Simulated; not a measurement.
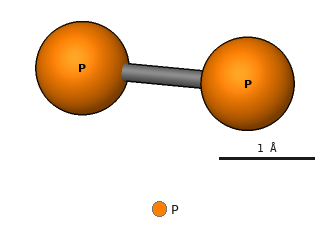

*The structure (ball-and-stick view, seen at a tilt).*

Bond lengths as drawn: P–P 1.88 Å.

## Single-point calculation of P2 (charge −1)

- system: P2, charge −1, multiplicity 2
- method: UHF-CCSD(T), frozen core/def2-TZVPPD

The geometry comes from this level: PBE0-D4/def2-TZVPPD.

### What the program printed
```
Engine: dft, x86_64-unknown-linux-gnu
Functional definition: HF
  exchange = exact_x
  correlation = 0
these checks for a lower state are left out or cut short: cluster_reference
566 factors; integrals over basis functions are off by at most 8.1e-4 eV
mean field evaluation 1: about -18542.9742 eV, gradient 8.6e0 eV
mean field evaluation 2: about -18543.2444 eV, gradient 9.3e0 eV
mean field evaluation 4: about -18544.0826 eV, gradient 1.4e0 eV
mean field evaluation 8: about -18544.1412 eV, gradient 4.2e-2 eV
mean field evaluation 16: about -18544.1569 eV, gradient 5.4e-1 eV
mean field evaluation 32: about -18544.1403 eV, gradient 3.9e-2 eV
mean field evaluation 64: about -18544.1563 eV, gradient 8.2e-2 eV
mean field -18544.15715449 eV, -681.4852057462 hartree, gradient 3.0e-6 eV, S^2 0.944761; 6 other end points of the search recorded, 0 dependent functions left out
10 core orbitals not correlated: weight in the atoms' cores, before any rotation towards them, 1.000 or more for the frozen orbitals, at most 0.000 for the correlated occupied ones
reference -18544.15715449 eV, -681.4852057462 hartree; 6, 5 occupied and 80, 81 virtual orbitals, 566 factors
second order -7.37768452 eV of doubles, -0.00000000 eV of singles
cycle   1  -7.72873429 eV  change   -3.5e-1 eV  update   1.0e-1
cycle   2  -8.05470436 eV  change   -3.3e-1 eV  update   4.3e-2
cycle   3  -8.14945822 eV  change   -9.5e-2 eV  update   3.1e-2
cycle   4  -8.17323573 eV  change   -2.4e-2 eV  update   1.9e-2
cycle   5  -8.18271053 eV  change   -9.5e-3 eV  update   7.2e-3
cycle   6  -8.18550487 eV  change   -2.8e-3 eV  update   2.5e-3
cycle   7  -8.18603756 eV  change   -5.3e-4 eV  update   7.2e-4
cycle   8  -8.18627558 eV  change   -2.4e-4 eV  update   2.9e-4
cycle   9  -8.18620424 eV  change    7.1e-5 eV  update   1.2e-4
cycle  10  -8.18619979 eV  change    4.4e-6 eV  update   5.0e-5
cycle  11  -8.18622540 eV  change   -2.6e-5 eV  update   2.0e-5
cycle  12  -8.18621976 eV  change    5.6e-6 eV  update   7.6e-6
```

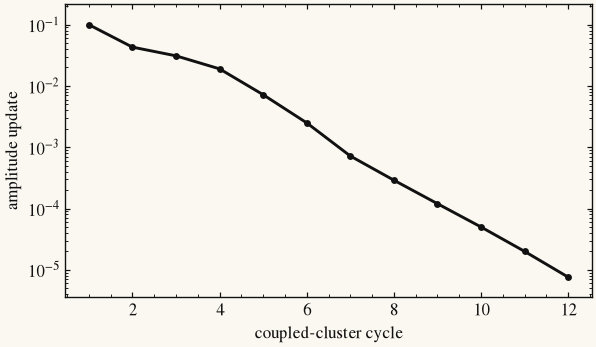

*Convergence of the coupled-cluster equations: amplitude update against the coupled-cluster cycle.*

The residual falls at every step.

```
perturbative correction -0.55484917 eV, -0.0203903310 hartree
Total energy: -18552.89822342 eV, -681.8064341048 hartree
Checks for a lower state left out: cluster_reference
```

This output came from the following input.

### Input file
```yaml
crystal:
  periodic: [false, false, false]
  atoms:
    - { symbol: P, position_ang: [0.0, 0.0, 0.02002934] }
    - { symbol: P, position_ang: [0.0, 0.0, 1.90092066] }
magnetization:
  spin_polarized: true
  initial_magnetization: 1
total_charge: -1
basis:
  gaussian: { orbitals: def2-TZVPPD.json }
correlation:
  method: ccsd_t
scf:
  omitted_lower_state_checks: [cluster_reference]
```

Run as:
```bash
dft run input.yaml --threads 4 --pin off --max-ram 10240MiB --backend cpu --events-out ev --progress --plain --runs-dir out
```

### Key numbers

```csv
quantity,value
outcome,converged
total energy,−18552.8982 eV
mean-field energy,−18544.1572 eV
CCSD correlation,−8.1862 eV
(T) correction,−0.5548 eV
T1 diagnostic,0.050
⟨S²⟩,0.945
SCF solution under orbital rotations,stable
hardware,"4 threads of Intel Xeon @ 2.50GHz (Skylake/Cascade Lake), 32 GiB of memory available, shared host"
wall time,2.7 s (CPU time 9 s)
peak memory,0.41 GiB
```

⟨S²⟩ is 0.94 against 0.75 for a pure state: the solution is spin-contaminated.
